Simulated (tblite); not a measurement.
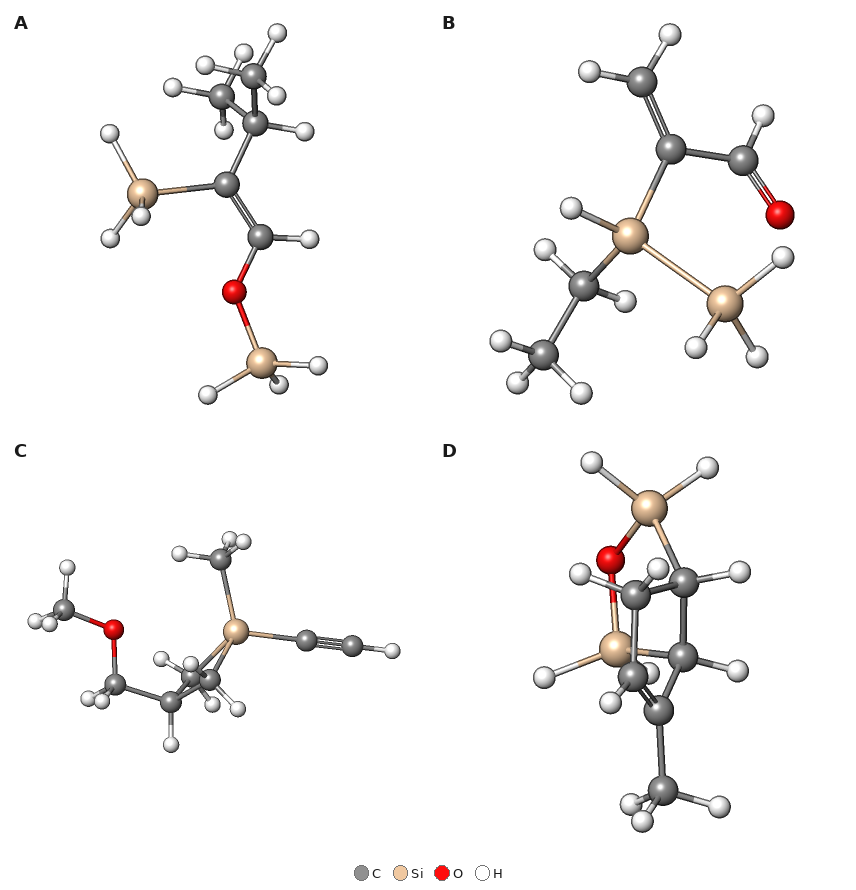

Figure made from data computed with tblite.

> Which panel belongs to which SMILES?
(1) CC(C)/C([SiH3])=C/O[SiH3]
(2) C#C[Si@]1(C)C[C@@H](COC)C1
(3) C=C(C=O)[Si@H]([SiH3])CC
(4) CC1=CC[C@@H]2[SiH2]O[SiH2][C@H]12

A is (1), B is (3), C is (2), D is (4).

Timing: 4 timed runs behind this (inputs of 20 to 24 atoms) took 1.6 to 4.4 s of wall time each, on one thread of Intel Xeon at 2.5 GHz or Intel Xeon at 2.7 GHz. The hosts were shared with other jobs, which can slow a run.
